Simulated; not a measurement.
**1T-MnI2 monolayer in a perpendicular field**

What dipole does a perpendicular field induce in the 1T-MnI2 monolayer, and does the gap follow? A positive field points along +c.

Main program and level: unnamed code; plane-wave DFT, PBE-D3(BJ), built-in PAW.

## Step 1: Starting point

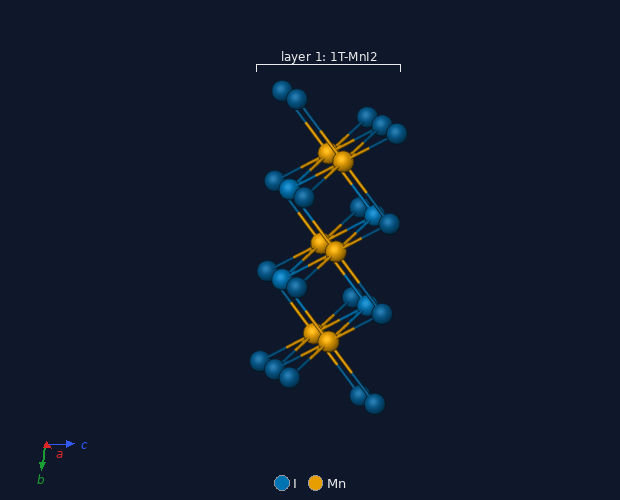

Start, viewed from the side, with the c axis across the page; iodine blue, manganese orange. 1×2×1 cells are drawn. Some periodic images of atoms are drawn too.

The cell holds 3 atoms: 2 I and 1 Mn. Cell: a = 3.798 Å, b = 3.798 Å, c = 37.553 Å, α = 90.0°, β = 90.0°, γ = 120.0°. Vacuum lies along c.

## Step 2: Relaxation

The starting cell is a guess, so the in-plane lattice and the atoms are relaxed first, with the slab cut off from its images along the normal.

input.yaml

```yaml
crystal:
  lattice:
    - [3.798453, 0.0, 0.0]
    - [-1.8992265, 3.2895567931, 0.0]
    - [0.0, 0.0, 37.5534382949]
  atoms:
    - { symbol: I, position: [0.6666666667, 0.3333333333, 0.456682551] }
    - { symbol: Mn, position: [0.0, 0.0, 0.5], spin: 4.0 }
    - { symbol: I, position: [0.3333333333, 0.6666666667, 0.543317449] }
  periodic: [true, true, false]
magnetization:
  spin_polarized: true
kpoints:
  mp_grid: { grid: [12, 12, 1] }
hamiltonian:
  xc: pbe
  dispersion: d3bj
scf:
  occupations: { method: fermi_dirac, width: 0.05 }
  convergence: { dr2_threshold: 1.0e-09 }
relax:
  f_tol: 0.004
  max_steps: 90
  cell: {}
output:
  write_potential: true
  write_density: true
  volumetric_format: npy
```

On the command line:

```console
$ dft run input.yaml --threads 2 --pin off --max-ram 3072MiB --backend cpu --events-out ev --progress --plain --runs-dir out
```

Numbers of over 12 decimals in the logs are rounded to 6 here.

Log:

```text
Warning: relax.cell: scf.convergence.dr2_threshold = 1e-9 eV is looser than the 1.70790666658e-10 eV advised for a relaxation that steers and ends on the stress (1e-10 eV for each atom of the cell: 3, times the square of relax.cell.stress_2d_tol = 0.05 N/m over 13.3 Å (the atoms' height at the walk's start and 5 Å past either face), 3.773e-2 GPa, over a crystal's default 0.05). What an SCF threshold leaves in a stress goes as its square root, and in the free energy as the threshold itself, and one threshold admits the most on a small cell: [figures from the program's tests cut] Set scf.convergence.dr2_threshold to 1.70790666658e-10 eV or tighter. [rest of the remark cut]
Engine: dft, x86_64-unknown-linux-gnu
Pseudopotentials: kind: paw
Pseudopotential: I, paw, valence charge 17, recommended cutoff 420 eV (normal), I.paw
Pseudopotential: Mn, paw, valence charge 15, recommended cutoff 420 eV (normal), Mn.paw
Functional definition: PBE
  parameter kappa = 0.804
  parameter beta = 0.066725
  exchange = pbe_x(kappa = kappa, mu = beta*pi^2/3)
  correlation = pbe_c(beta = beta)
Crystal: 3 atoms, lattice volume = 469.239 Å³
Basis set: ecut = 420 eV, 9197 PW (Γ), exchange–correlation on 54×54×512 points (8 copies of the dense FFT grid, shifted against one another)
Bands: 32, of which v1, the nominal top of the filled ones, is band 25 counted from 1 (24 counted from 0)
Symmetry: 12 space group operations
Space group: P-3m1 (ITA 164), of the structure as read, at distance tolerance 7.8e-5 Å
Magnetic group: BNS 164.85 (UNI 1315), of the structure as read, at distance tolerance 7.8e-5 Å
k-points: 19 of 144
Non-local potential: I, projectors of the file, l = 0: 2, l = 1: 2, l = 2: 2, l = 3: 2
Non-local potential: Mn, projectors of the file, l = 0: 3, l = 1: 2, l = 2: 3, l = 3: 1
PAW form: soft (Blöchl's): semilocal exchange-correlation on the pseudo side does not see the compensation charge
PAW one-centre angular grid: I, 590 points (default); XC on 64 Gauss nodes
PAW one-centre angular grid: Mn, 590 points (default); XC on 64 Gauss nodes
Initial density: superposition of atomic densities (neutral atoms: chi_scale 0, normalization atom)
Starting moments: Σ|m| = 4 μB on 1 of 3 sites
Initial wavefunctions: pseudopotential atomic-orbital guess
Functional: x = pbe(κ = 0.804, μ = 0.219515), c = pbe(β = 0.066725)
iter 1 solved again at ethr=1.53e-3 eV; its pass at ethr=3.10e-3 eV (dr2=7.51e-1 eV) is discarded
SCF iter   1: F=—  HF=-18925.391457 eV  |F-HF|=—  |Δ(HF+E_count)|=         —  Δρ=1.48e-2 (↑1.48e-2 ↓6.25e-3)  dr2=7.57e-1  dr2_m=4.05e-1  M=4.739 μB ∫|m|=4.739 μB  β_m=0.30  ethr=1.53e-3  ⟨swp⟩=1.5  Hψ=11780  notcnv=0
Mixer restart at iter 1: flushing history
preconditioner: auto → LDOS  [metal: Δε(μ)=0.068 eV  Ē_g=9.020 eV  σ=0.050 eV  W_gap=0.33  n_scr=22 (ndim 8)  ℏωp=7.9 eV  f_vac=0.802  D(μ)=1.96/eV (n_scr^D=10)]
spin=Collinear: LDOS preconditioning applied to the charge; magnetization (m = ρ↑ − ρ↓) channel mixes plain (no charge-response kernel on spin).
SCF iter   2: F=—  HF=-18925.743358 eV  |F-HF|=—  |Δ(HF+E_count)|=   3.52e-1  Δρ=1.00e-2 (↑1.00e-2 ↓5.54e-3)  dr2=1.92e-1  dr2_m=2.33e-1  M=4.843 μB ∫|m|=4.843 μB  β_m=0.58  ethr=1.53e-3  ⟨swp⟩=4.1  Hψ=2510  notcnv=0  defer=20
SCF iter   3: F=—  HF=-18926.271083 eV  |F-HF|=—  |Δ(HF+E_count)|=         —  Δρ=2.44e-3 (↑1.19e-3 ↓2.44e-3)  dr2=3.87e-2  dr2_m=3.71e-3  M=4.975 μB ∫|m|=4.975 μB  β_m=0.58  ethr=3.93e-4  ⟨swp⟩=5.0  Hψ=3205  notcnv=0  defer=51
SCF iter   4: F=—  HF=-18926.266769 eV  |F-HF|=—  |Δ(HF+E_count)|=   4.31e-3  Δρ=1.53e-3 (↑1.53e-3 ↓7.67e-4)  dr2=6.15e-3  dr2_m=4.71e-3  M=4.976 μB ∫|m|=4.976 μB  β_m=0.60  ethr=7.89e-5  ⟨swp⟩=3.4  Hψ=2962  notcnv=0  defer=57
SCF iter   5: F=—  HF=-18926.272104 eV  |F-HF|=—  |Δ(HF+E_count)|=   5.33e-3  Δρ=4.26e-4 (↑3.74e-4 ↓4.26e-4)  dr2=7.00e-3  dr2_m=2.64e-4  M=4.976 μB ∫|m|=4.977 μB  β_m=0.51  ethr=1.25e-5  ⟨swp⟩=3.1  Hψ=2854  notcnv=0  defer=58
SCF iter   6: F=—  HF=-18926.271588 eV  |F-HF|=—  |Δ(HF+E_count)|=   5.16e-4  Δρ=1.50e-4 (↑1.50e-4 ↓1.34e-4)  dr2=5.67e-5  dr2_m=7.32e-5  M=4.980 μB ∫|m|=4.980 μB  β_m=0.65  ethr=1.25e-5  ⟨swp⟩=3.6  Hψ=2471  notcnv=0  defer=58
SCF iter   7: F=—  HF=-18926.271638 eV  |F-HF|=—  |Δ(HF+E_count)|=   4.94e-5  Δρ=5.85e-5 (↑5.55e-5 ↓5.85e-5)  dr2=1.46e-5  dr2_m=9.57e-6  M=4.980 μB ∫|m|=4.981 μB  β_m=0.70  ethr=1.16e-7  ⟨swp⟩=3.2  Hψ=2692  notcnv=0  defer=58
SCF iter   8: F=—  HF=-18926.271666 eV  |F-HF|=—  |Δ(HF+E_count)|=   2.85e-5  Δρ=2.37e-5 (↑2.37e-5 ↓1.69e-5)  dr2=1.21e-6  dr2_m=1.47e-6  M=4.980 μB ∫|m|=4.981 μB  β_m=0.70  ethr=2.97e-8  ⟨swp⟩=3.4  Hψ=2757  notcnv=0  defer=58
SCF iter   9: F=—  HF=-18926.271668 eV  |F-HF|=—  |Δ(HF+E_count)|=   1.09e-6  Δρ=8.01e-6 (↑8.01e-6 ↓3.81e-6)  dr2=1.52e-7  dr2_m=1.30e-7  M=4.981 μB ∫|m|=4.981 μB  β_m=0.80  ethr=2.47e-9  ⟨swp⟩=3.1  Hψ=2393  notcnv=0  defer=58
SCF iter  10: F=—  HF=-18926.271668 eV  |F-HF|=—  |Δ(HF+E_count)|=   8.75e-8  Δρ=5.64e-7 (↑4.82e-7 ↓5.64e-7)  dr2=4.49e-9  dr2_m=4.29e-10  M=4.981 μB ∫|m|=4.981 μB  β_m=0.74  ethr=3.11e-10  ⟨swp⟩=3.1  Hψ=2473  notcnv=0  defer=58
SCF iter  11: F=—  HF=-18926.271668 eV  |F-HF|=—  |Δ(HF+E_count)|=   4.67e-8  Δρ=9.58e-8 (↑9.58e-8 ↓8.53e-8)  dr2=4.73e-11  dr2_m=2.24e-11  M=4.981 μB ∫|m|=4.981 μB  β_m=0.81  ethr=9.17e-12  ⟨swp⟩=3.8  Hψ=2689  notcnv=0  defer=58
SCF iter  12: F=-18926.271668 eV  HF=-18926.271668 eV  |F-HF|=1.78e-10  |Δ(HF+E_count)|=   1.06e-9  Δρ=2.80e-8 (↑2.80e-8 ↓2.33e-8)  dr2=6.50e-12  dr2_m=1.96e-12  M=4.981 μB ∫|m|=4.981 μB  ethr=1.00e-12  ⟨swp⟩=8.2  Hψ=7270  notcnv=0
WARN: dispersion: an atom stands within reach of a switch of its C6 between two reference coordination numbers of its element: through that C6 alone, e_disp changes by 0.025 eV or more while the distances to its neighbours run over a stretch of 0.05 Å that contains this geometry (sites counted from 0 in the run's list of atoms or, in a supercell that it derives, in that cell's: here a list of 3) — site 1 (Mn): coordination number 5.768 (about 5.62 to 5.91 with every neighbour 0.05 Å farther or nearer), switch near 5.763 between the references 9.885 (weight 0.59) and 1.641 (weight 0.41), e_disp changing by some 0.16 eV. [rest of the remark cut]
SCF 1 converged in 12 iterations: F = -18926.271668 eV  dr2 = 6.50e-12
  greatest PAW one-centre occupation: 1.004 electrons in one spin orbital (limit 2), on the Mn atom at site 1 (counted from 0), in its partial waves of l = 1
[...]
preconditioner: auto → Resta (q_TF=auto, 1.829 Å⁻¹)  ε∞=1.7  [insulator: Δε(μ)=1.014 eV  Ē_g=8.646 eV  σ=0.050 eV  W_gap=1.00  n_scr=50 (ndim 8)  ℏωp=7.3 eV  f_vac=0.803  D(μ)=0.00/eV (n_scr^D=0)  ε∞_Penn≈1.7  vacuum switching on, ρ_ref=5.4e-3 e/Å³]
spin=Collinear: Resta preconditioning applied to the charge; magnetization (m = ρ↑ − ρ↓) channel mixes plain (no charge-response kernel on spin).
SCF iter   2: F=—  HF=-18926.726372 eV  |F-HF|=—  |Δ(HF+E_count)|=   3.55e-2  Δρ=1.15e-4 (↑1.14e-4 ↓1.15e-4)  dr2=2.42e-5  dr2_m=4.47e-7  M=5.000 μB ∫|m|=5.001 μB  β_m=0.52  ethr=1.62e-7  ⟨swp⟩=4.0  Hψ=2712  notcnv=0  defer=3
SCF iter   3: F=—  HF=-18926.731842 eV  |F-HF|=—  |Δ(HF+E_count)|=   5.47e-3  Δρ=5.97e-5 (↑5.94e-5 ↓5.97e-5)  dr2=4.70e-6  dr2_m=9.38e-8  M=5.000 μB ∫|m|=5.001 μB  β_m=0.61  ethr=4.95e-8  ⟨swp⟩=3.1  Hψ=2138  notcnv=0  defer=9
SCF iter   4: F=—  HF=-18926.734073 eV  |F-HF|=—  |Δ(HF+E_count)|=   2.23e-3  Δρ=2.33e-5 (↑2.33e-5 ↓2.29e-5)  dr2=1.22e-6  dr2_m=5.43e-8  M=5.000 μB ∫|m|=5.001 μB  β_m=0.78  ethr=9.60e-9  ⟨swp⟩=3.2  Hψ=2185  notcnv=0  defer=14
SCF iter   5: F=—  HF=-18926.734594 eV  |F-HF|=—  |Δ(HF+E_count)|=   5.21e-4  Δρ=6.10e-6 (↑6.10e-6 ↓2.07e-6)  dr2=2.21e-7  dr2_m=2.60e-8  M=5.000 μB ∫|m|=5.001 μB  β_m=0.65  ethr=2.50e-9  ⟨swp⟩=3.2  Hψ=2511  notcnv=0  defer=22
SCF iter   6: F=—  HF=-18926.734595 eV  |F-HF|=—  |Δ(HF+E_count)|=   1.22e-6  Δρ=9.43e-7 (↑9.43e-7 ↓7.05e-7)  dr2=1.08e-8  dr2_m=3.00e-10  M=5.000 μB ∫|m|=5.001 μB  β_m=0.69  ethr=4.51e-10  ⟨swp⟩=2.9  Hψ=2414  notcnv=0  defer=27
SCF iter   7: F=—  HF=-18926.734450 eV  |F-HF|=—  |Δ(HF+E_count)|=   1.45e-4  Δρ=7.43e-7 (↑7.43e-7 ↓5.26e-7)  dr2=1.03e-8  dr2_m=7.82e-10  M=5.000 μB ∫|m|=5.001 μB  β_m=0.83  ethr=2.21e-11  ⟨swp⟩=4.3  Hψ=3047  notcnv=0  defer=39
SCF iter   8: F=—  HF=-18926.734450 eV  |F-HF|=—  |Δ(HF+E_count)|=   1.75e-7  Δρ=3.91e-7 (↑3.91e-7 ↓2.86e-7)  dr2=3.19e-9  dr2_m=2.42e-10  M=5.000 μB ∫|m|=5.001 μB  β_m=0.91  ethr=2.09e-11  ⟨swp⟩=2.4  Hψ=1635  notcnv=0  defer=39
iter 9 met the thresholds in force, and the SCF goes on: an eigenvalue changes by 3.74 meV, over its tolerance of 0.05 meV (output.eigenvalues, Limitations)
SCF iter   9: F=-18926.734450 eV  HF=-18926.734450 eV  |F-HF|=2.34e-9  |Δ(HF+E_count)|=   1.91e-8  Δρ=1.18e-7 (↑1.18e-7 ↓8.78e-8)  dr2=2.27e-10  dr2_m=2.59e-11  M=5.000 μB ∫|m|=5.001 μB  β_m=0.96  ethr=2.04e-12  ⟨swp⟩=20.7  Hψ=9403  notcnv=0
iter 10 met the thresholds in force, and the SCF goes on: an eigenvalue changes by 0.11 meV, over its tolerance of 0.05 meV (output.eigenvalues, Limitations)
SCF iter  10: F=-18926.734450 eV  HF=-18926.734450 eV  |F-HF|=8.73e-11  |Δ(HF+E_count)|=   2.24e-9  Δρ=2.61e-8 (↑2.08e-8 ↓2.61e-8)  dr2=1.17e-11  dr2_m=6.13e-13  M=5.000 μB ∫|m|=5.001 μB  β_m=1.00  ethr=1.00e-12  ⟨swp⟩=7.1  Hψ=6201  notcnv=0
Mixer restart at iter 10: flushing history
SCF iter  11: F=-18926.734450 eV  HF=-18926.734450 eV  |F-HF|=1.46e-11  |Δ(HF+E_count)|=  9.46e-11  Δρ=2.48e-8 (↑2.48e-8 ↓9.14e-9)  dr2=3.82e-12  dr2_m=4.45e-13  M=5.000 μB ∫|m|=5.001 μB  ethr=1.00e-12  ⟨swp⟩=7.1  Hψ=5841  notcnv=0
SCF 8 converged in 11 iterations: F = -18926.734450 eV  dr2 = 3.82e-12
relax step   8: F+E_penalty+E_count = -18926.73445024 eV  Δ(F+E_penalty+E_count) = -2.717e-3 eV  max|allowed force component| = 1.115e-3 eV/Å  Δτ_max = 0.0000 Å  P = +0.026 N/m  Ω = 540.681 Å³  fix = [c, alpha, beta]  reactions: c +0.000 N/m  stress off target by 2.61e-2 N/m on what of the cell is left free  SCF on the basis re-selected at this cell (its energy is not comparable with the rows above)  (11 SCF iters)
basis re-selected at this cell: Δ(F+E_penalty+E_count) = -2.717e-3 eV, ΔP = +0.029 N/m vs the last step (what re-selecting the basis moved, of the pressure what is left beyond the Pulay correction that the steps carried, after the strain that the cell walked since its last selection, with what the two solves' SCF thresholds leave and, on support functions, any second-order correction that the steps lacked; it is no measure of the basis error at this ecutwfc). The dense FFT grid was sized anew with the basis: this SCF ran on 30×30×256 points, the steps before it on 27×27×256, so part of this shift can come from that change (see relax.cell in the input reference). [rest of the remark cut]
WARN: The output density's exchange-correlation potential varies sharply where the density is thin. Do not read a vacuum level from v_tot or v_xc, or from such a field of the output density. On a cell that repeats whose density bears no net charge and no dipole along the vacuum's axis use v_es (v_loc + v_h of the components); under efield.dipole_correction with no amplitude use v_es + v_field, which holds any externa [...]
SCF converged after 11 iterations
an eigenvalue changed by more than its tolerance at an iteration that met the thresholds in force, so the SCF went on 2 times, its first undamped step at iteration 10: the last check found none over its tolerance
Magnetization: 5.0000 μB (27.0000 up, 22.0000 down)
Absolute magnetization: 5.0008 μB (∫|ρ↑−ρ↓|, with the PAW one-centre terms)
Spin contamination: 0.0102 ħ² per cell (⟨S²⟩ above its minimum at these occupations)
Per-site moments (μB) at R_I (Å): [(0.107803, 1.189606), (4.435069, 1.189606), (0.107803, 1.189606)]
Free energy (F): -18926.734450 eV
Harris-Foulkes:  -18926.734450 eV  (|F-HF|=1.46e-11)
Internal energy: -18926.734448 eV  (E = F + TS)
E sigma→0 (E₀):  -18926.734449 eV
Entropy (-TS):   -0.000003 eV (-0.001 meV/atom)
Fermi energy:    -4.814096 eV
--- Per-component energies (eV) ---
  E_band       = -1692.425195
  E_kinetic    = 676.068076
  E_local      = -122243.041863  (includes V_loc(G=0)·N_el)
  E_nonlocal   = 72.423703
  E_hartree    = 60672.109098
  E_xc         = -365.982541
  E_vxc        = -397.522055  (∫ρ·V_xc dr)
  E_paw        = -10940.892122  (= ΣΔE_a)
  E_vpaw       = -1144.571385  (= ΣTr[D̂ρ^β])
  E_aug_tail   = -0.000008  (compensation charges beyond the density's cutoff)
  E_ewald      = 53203.368012
  E_disp       = -0.786803  (pairwise vdW)
  E_smearing   = -0.000003  (= −TS)
  E_closure    = -0.000000  (closes the sum)
  Σ components = -18926.734450   (vs F -18926.734450, Δ=0.00e0)
--- Forces (eV/Å), atoms counted from 1 ---
  atom   1  I      0.00000000     0.00000000    -0.00111511
  atom   2  Mn    -0.00000000     0.00000000     0.00000000
  atom   3  I     -0.00000000    -0.00000000     0.00111511
  max |Σ_I F_I| component: 1.16e-18 eV/Å
--- 2D stress c σ (N/m, compression-positive) ---
        0.026120       0.000000      -0.000000
       -0.000000       0.026120      -0.000000
       -0.000000      -0.000000       0.000000
  P = ½ c Tr σ = 0.0261 N/m
--- Band table (eV; the first three rows and the last of 38) ---
  k-point 0 ↑: bands = [... 21 lower, -7.6492, -7.1484, -6.3086, -6.3086, -5.3076, -5.3076, -2.1334, -1.2607, ... 3 higher]
  k-point 1 ↑: bands = [... 21 lower, -7.7061, -7.0782, -6.5364, -6.3615, -5.5625, -5.3453, -1.8812, -0.9207, ... 3 higher]
  k-point 2 ↑: bands = [... 21 lower, -7.8161, -6.9857, -6.9264, -6.5234, -6.0219, -5.4221, -1.4486, -0.7106, ... 3 higher]
  k-point 18 ↓: bands = [... 21 lower, -7.4494, -3.7458, -3.5724, -3.5724, -3.0986, -3.0986, -0.7871, 0.7291, ... 3 higher]
  the weakly bound empty levels are not read free of the cell's end (no_gap_told)
--- Relaxed structure (7 steps of the walk, 7 accepted, 1 SCFs on fresh bases) ---
  F+E_penalty+E_count = -18926.73445024 eV   max|allowed force component| = 1.115e-3 eV/Å   (the final SCF, on the basis selected at the relaxed cell)
  cell:  # Å, volume = 540.6813 Å³
    - [4.077374, 0.0, 0]
    - [-2.038687, 3.531109, 0]
    - [0, 0, 37.5534382949]
  atoms:
    - { symbol: I, position: [0.666667, 0.333333, 0.455639] }
    - { symbol: Mn, position: [0, 0, 0.500000] }
    - { symbol: I, position: [0.333333, 0.666667, 0.544361] }
```

Elapsed: 6.1 min, on 2 threads of Intel Xeon at 2.50GHz (Skylake/Cascade Lake), shared host; peak memory 1.1 GiB; 11 min of CPU time.

The steps of the relaxation:

```
step  energy less that of the first step (eV)  largest force component (eV/Å)  volume (Å³)
   1                                   0.0000                          3.0271       469.24
   2                                  -0.3037                          0.3563       482.56
   3                                  -0.4441                          0.0922       520.04
   4                                  -0.4536                          0.1368       530.62
   5                                  -0.4590                          0.0742       538.64
   6                                  -0.4600                          0.0174       541.06
   7                                  -0.4601                          0.0014       540.68
  8*                                  -0.4628                          0.0011       540.68
```

Relaxation steps marked * repeat the geometry before them on a plane-wave basis chosen anew for their cell, so energy and pressure can jump there.

The run keeps the 12 symmetry operations that it works with, so distortions that break them were not tested.

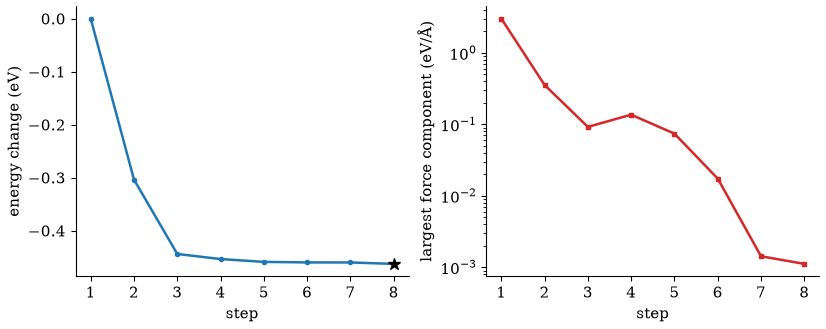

Energy and largest force along the relaxation. Stars mark steps on a basis chosen anew.

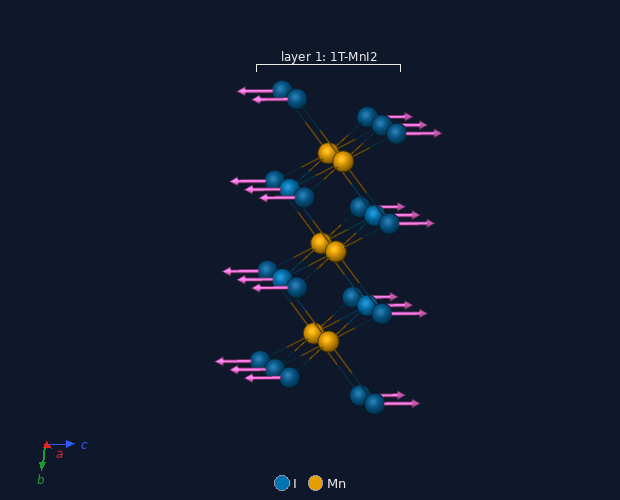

Displacements in the relaxation, exaggerated, measured against the changing cell; the longest in the cell stands for 0.04 Å. 1×2×1 cells are drawn. Some periodic images of atoms are drawn too.

```
cell as run  before  after  change
      a (Å)   3.798  4.077  +7.3 %
      b (Å)   3.798  4.077  +7.3 %
```

The atoms that moved most (Å, along periodic axes as changes of fractional coordinates times the final cell, across vacuum about the mean position):

```
atom     dx     dy      dz  length
  I3  0.000  0.000   0.039   0.039
  I1  0.000  0.000  -0.039   0.039
```

The relaxed structure:

```cif
data_structure
_symmetry_space_group_name_H-M 'P 1'
_symmetry_Int_Tables_number 1
_cell_length_a 4.0774
_cell_length_b 4.0774
_cell_length_c 37.5534
_cell_angle_alpha 90.000
_cell_angle_beta 90.000
_cell_angle_gamma 120.000
_cell_volume 540.68
loop_
_atom_site_label
_atom_site_type_symbol
_atom_site_fract_x
_atom_site_fract_y
_atom_site_fract_z
_atom_site_occupancy
I1 I 0.66667 0.33333 0.45564 1
Mn2 Mn 0.00000 0.00000 0.50000 1
I3 I 0.33333 0.66667 0.54436 1
```

Numbers from this step:

```yaml
total_moment: 5.000 μB
site_moments: 0.1078, 4.435, 0.1078 μB
```

Site moment by atom:

```
atom  site moment (μB)
  I1              0.11
 Mn2              4.44
  I3              0.11
```

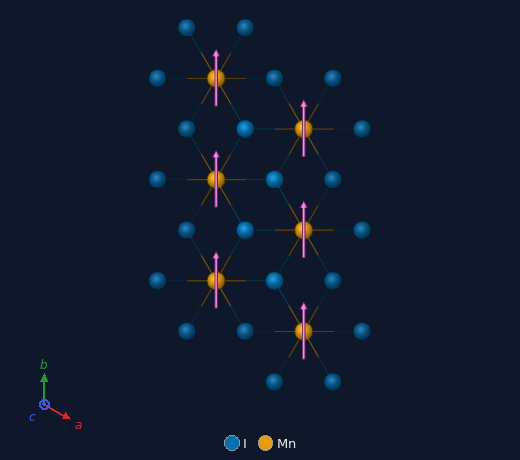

Site moment as arrows, the longest 4.44 μB. Up and down stand for the sign. Arrows give size and sign along the axis of quantisation, drawn up and down the page. 1×2×1 cells are drawn. Some periodic images of atoms are drawn too.

The lattice constant a goes from 3.798 to 4.077 Å.

(Part 1 of 3 ends here.)

[Logs are printed without paths, hosts, clocks, repeated set-up lines and the standing remarks that a program may print on its own settings, such as how far it seeks lower states.]

[Hosts, paths, dates, database ids (printed as entryN), source tags and the programs' standing remarks are cut or masked in the printed files.]

[Maps of the electrostatic potential energy from the program leave out the sawtooth potential of an applied field or a dipole correction, so their vacuum need not be flat; planar profiles and work functions include it.]
